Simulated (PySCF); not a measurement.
```xyz
4
charge 0, multiplicity 1
N     0.0281    0.8411    0.0289
H     0.9045    1.2169   -0.3116
H    -0.7081    1.2444   -0.5373
H    -0.0979    1.1884    0.9716
```

Describe the molecule in this file.

Formula NH3. The point group is C3v. Coordination: 1 N trigonal pyramidal.

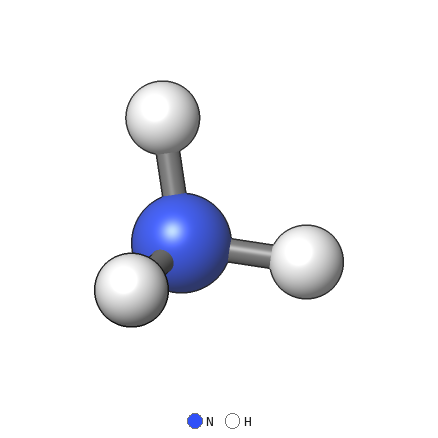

The picture comes from a calculation with PySCF.

Cost: a run of the PBE0-D4/def2-TZVP vibrational analysis behind this (4 atoms in its input) needed 5.8 s of wall time on 4 threads of Arm Neoverse V1. The host was shared with other jobs.
